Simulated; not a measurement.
# C₃H₃F₂I: what the fields show

```yaml
atoms:
  - { symbol: F, position_ang: [-1.8813, 0.4760, 1.0210] }
  - { symbol: C, position_ang: [-1.1558, -0.2743, 0.1483] }
  - { symbol: F, position_ang: [-0.8824, -1.4542, 0.7526] }
  - { symbol: C, position_ang: [0.0902, 0.4586, -0.2257] }
  - { symbol: C, position_ang: [1.2920, -0.0702, -0.0842] }
  - { symbol: I, position_ang: [3.0399, 0.9097, -0.5992] }
  - { symbol: H, position_ang: [-1.7987, -0.4819, -0.7154] }
  - { symbol: H, position_ang: [-0.0640, 1.4531, -0.6300] }
  - { symbol: H, position_ang: [1.4486, -1.0632, 0.3156] }
```

Geometry: PBE0-D4/def2-TZVP; core potentials replace the inner electrons of I.

These are results of an electronic-structure code, RKS PBE0-D4/def2-TZVPP, not measurements.

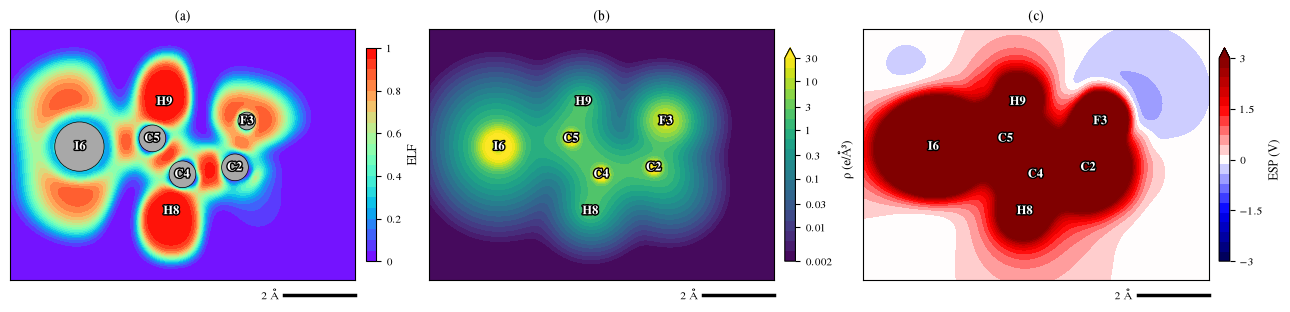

Figure 1. (a) electron localisation function; (b) electron density; (c) molecular electrostatic potential on the plane of atoms C4, C5 and H9. Grey discs cover the atomic cores in the ELF map.

**Describe what can be read from this map.**

- The plane passes through C, F, I and H nuclei.
- C–C (1.32 Å): the density is about 2.4 e/Å³ at the midpoint; the ELF peaks at about 0.95 between the atoms: a short, multiple covalent bond.
- C–F (1.35 Å): the density is about 2.3 e/Å³ at the midpoint, with its minimum of 1.8 e/Å³ about 0.5 Å from C; the ELF peaks at about 0.85 between the atoms, as expected for a shared but strongly polarised pair.
- C–I (2.07 Å): ρ is about 0.93 e/Å³ halfway; the ELF peaks at about 0.90 in the valence shell of C, 0.7 Å from its nucleus, and is about 0.65 at the midpoint.
- C–H (1.08 Å): ρ at the midpoint is about 2.1 e/Å³; the ELF climbs to about 1 towards the hydrogen, as it does in any bond to H: a covalent bond by its length.
- C–C (1.49 Å): the density is about 1.9 e/Å³ at the midpoint; the ELF peaks at about 0.95 between the atoms (a covalent bond).
- The ELF also peaks beside I6 and F3, away from the bonds: lone-pair regions.
- In this plane, outside the dense part of the molecule, the potential is most negative (−0.6 V) near F3.

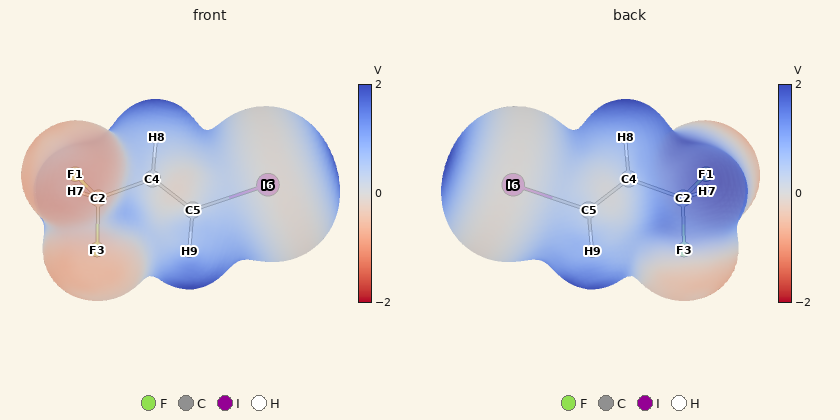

Figure 2. The electrostatic potential painted on the density surface at 0.004 e/bohr³, seen from the front and from behind; the colour scale runs from red (negative) to blue (positive).

**Which sites attract a positive test charge, and which a negative one?**

A positive charge is drawn to the negative regions and a negative charge to the positive ones. The most negative region (about −0.7 V, or −16 kcal/mol for a unit charge) lies over F1 and F3, the most positive (about +2.0 V, or +46 kcal/mol for a unit charge) over I6, H7, H8 and H9. I6 shows a σ-hole: about +1.9 V, or +44 kcal/mol for a unit charge at the tip opposite its bond, against about 0.0 V on its flanks.

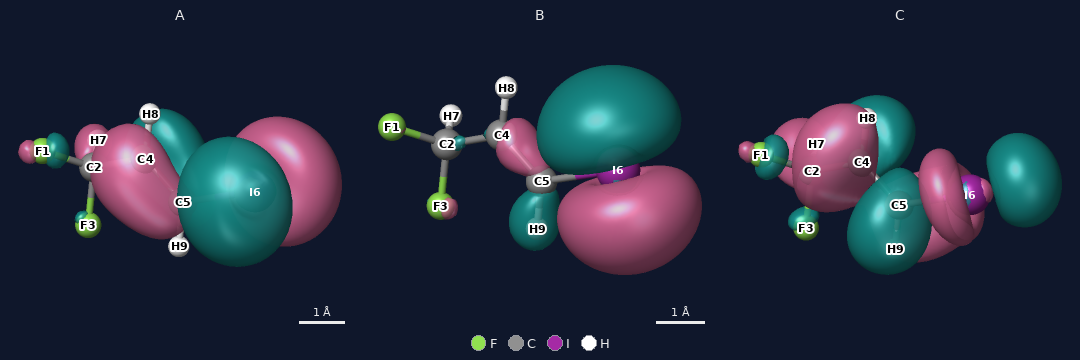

Figure 3. Three frontier orbitals at ±0.08 Å⁻³ᐟ² (teal and pink are the two phases), in no order.

**Order the three orbitals by energy and name them.**

B is the HOMO−1 (−7.83 eV). It lies mainly on I6 (about 90 %); largely a lone pair of I6. A is the HOMO (−7.40 eV). Its weight (Hirshfeld) is mainly on I6 (about 70 %), C4 (about 15 %) and C5 (about 10 %); largely a lone pair of I6. C is the LUMO (−0.96 eV). Its weight (Hirshfeld) is mainly on C5 (about 30 %), C4 (about 25 %), I6 (about 20 %) and C2 (about 5 %).

**What is the HOMO–LUMO gap?**

6.44 eV between the orbital energies.

The PBE0-D4/def2-TZVPP single point behind this (9 atoms in its input) took 3.4 s of wall time on 4 threads of Arm Neoverse V2. Launch command: `dft run in.yaml --threads 4 --pin off --events-out ev --progress --plain --max-ram 10444MiB`. The host was shared, and the program was a development build.
